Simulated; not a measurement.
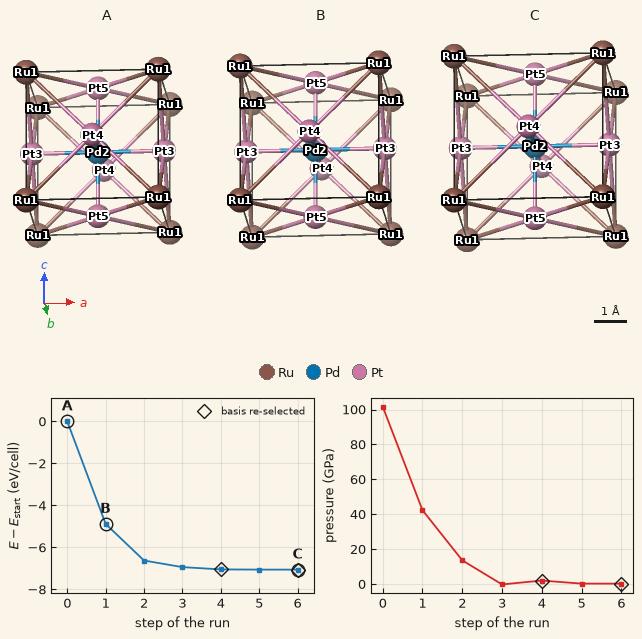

Frames of a relaxation of a crystal of PdRuPt3 (a generated structure, set up in Pm-3m) (coarse preliminary run), marked on the history of the run. A ball-and-stick model of the cell of the calculation, seen from a free direction.

Level of theory: DFT PBE, scalar-relativistic, plane waves, PAW. Settings: plane-wave cutoff 420 eV; k-point mesh 4 × 4 × 4; occupations gaussian; smearing width 0.1 eV; no spin polarisation; cell and atoms relaxed; force threshold 0.04 eV/Å; at most 70 steps.

### What happens along the run?

After 4 accepted moves (6 points after the start) the energy has fallen by 7.054 eV per cell of the calculation. All forces vanish by symmetry, so only the cell relaxes. Pressure: 101.64 GPa at the start and 0.28 GPa at the end. At 2 points the geometry stayed and the basis and grid were re-selected for the new cell (energy shift of 0.109 eV per cell of the calculation at most each time). No atom moves by more than 0.005 Å relative to the cell. Cell: a = b = c 4.207 → 4.733 Å (+12.5 %). Volume +42.4 %. Near-neighbour distances that change, for instance: Ru1–Pt3 2.975 → 3.347 Å, Pd2–Pt3 2.103 → 2.367 Å. The space group stays Pm-3m (No. 221). Energy changes below include the shifts from bases selected anew. From step 0 to 1: volume +15.3 %, energy −4.880 eV per cell of the calculation. From step 1 to 6: volume +23.5 %, energy −2.174 eV per cell of the calculation.

Limits of the set-up: the k-point mesh may be coarse for a cell with partly filled bands.

Timing: the PBE cell relaxation behind this (5 atoms in its input) took 39 s on one thread of Intel Xeon at 2.5 GHz (Skylake/Cascade Lake), with a peak memory of 0.43 GiB. The command was `dft run input.yaml --threads 1 --pin off --max-ram 2560MiB --backend cpu --events-out ev --progress --plain --runs-dir out`. The host was shared, and the program was a development build.
